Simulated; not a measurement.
# States layer by layer in O/Ag(111)

The density of states of O/Ag(111), projected onto the atoms of each layer (PBE, 6 × 6 k-points in the plane). Symbols along the top name the layers, the dashed line is the Fermi level. The brightest or darkest 1 % of values share one colour.

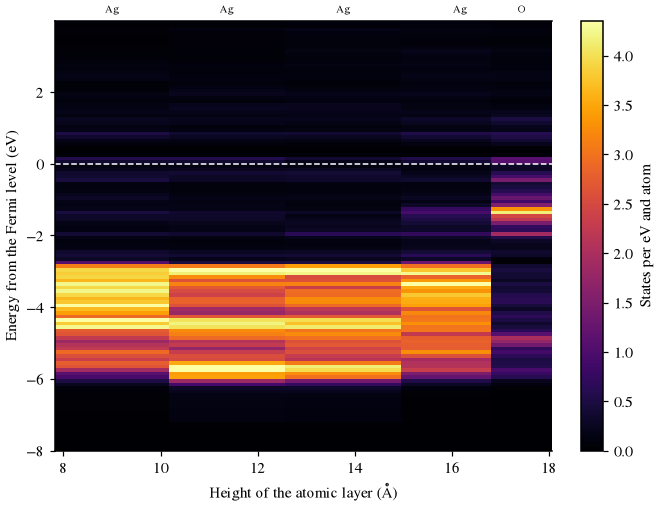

The filled O states in this window gather around −1.3 eV: 46 % of them lie within 0.75 eV of it. Within 1 eV of the Fermi level the O layer at 17.4 Å (one atom a cell, where full layers have four) has the most states, 0.57 per eV and atom, and the Ag layers at 11.4 and 13.8 Å the fewest, 0.19. There is one O atom to 29.0 Å² of surface. O sits on the upper face alone, in fcc hollows; whether it would rather sit elsewhere isn't told here. The lower face is bare.

Unless a measurement is named, the values are calculated.

Run time: 2 min on 4 threads of Arm Neoverse V1, shared host (relaxation of atoms and DOS, PBE, Ag16O, 17 atoms, k-mesh 6×6×1, cutoff 420 eV).
